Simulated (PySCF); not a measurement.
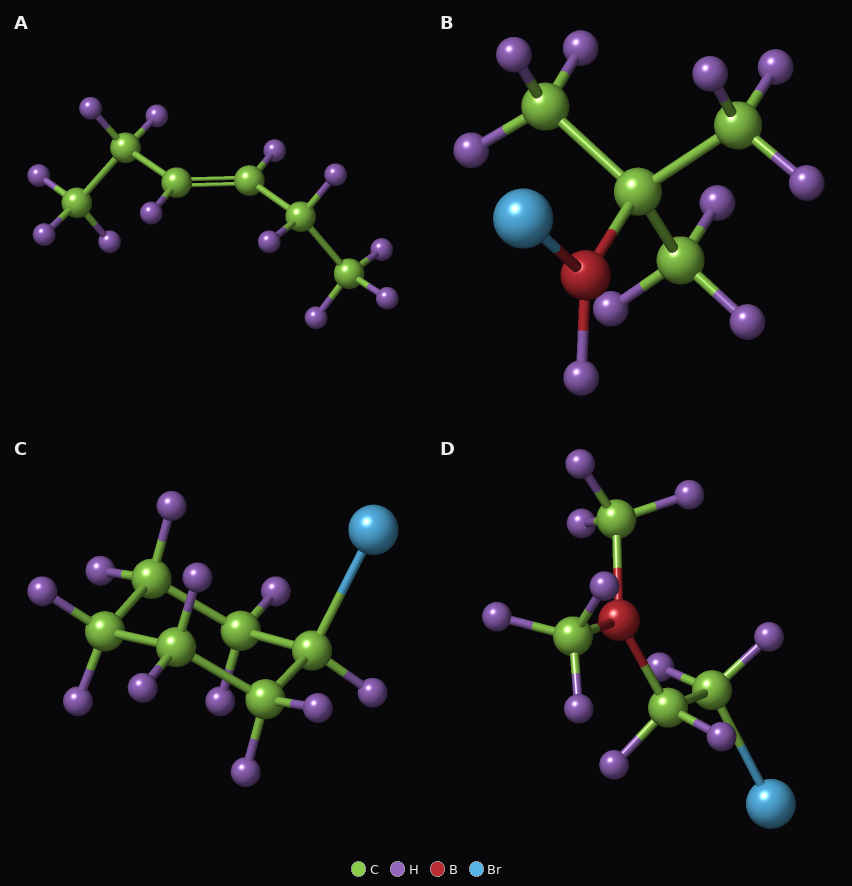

The picture comes from a calculation with PySCF.

Q: Match each picture to its SMILES.
(1) CC(C)(C)BBr
(2) BrC1CCCCC1
(3) CB(C)CCBr
(4) CC/C=C/CC

A: A is (4), B is (1), C is (2), D is (3).

Cost: 4 timed runs behind this (inputs of 16 to 18 atoms) took 39 s to 1.7 min of wall time each, on one thread (processor not recorded).
